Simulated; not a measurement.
The plutonium ion Pu⁵²⁺; electrons: [Kr] 4d6. The calculation used the in-house radial solver at this level: scalar-relativistic Kohn-Sham, BLYP, spin-unpolarised, spherical densities, point nucleus.

```
Z 94
configuration [Kr] 4d6 5s0 5p0 4f0
relativity scalar-relativistic
functional b88,lyp
spin unpolarised
nucleus point
c 137.035999084
```

Wanted: the number of electrons inside radius r (solid) and the radial density 4πr²ρ (dashed).

The count levels off at 42 electrons. Half of them lie within 0.137 bohr, 90 % within 0.353 bohr and 99 % within 0.505 bohr. The radial density has minima at 0.0167, 0.0732 and 0.224 bohr, where the count stands at 1.8, 10.8 and 29.3; these part the shells that the density resolves.

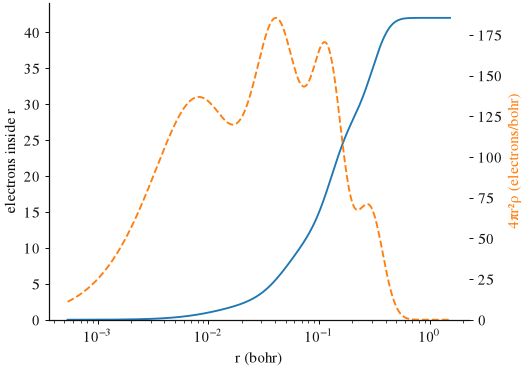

The run behind this needed 0.17 s on one thread (processor not recorded).
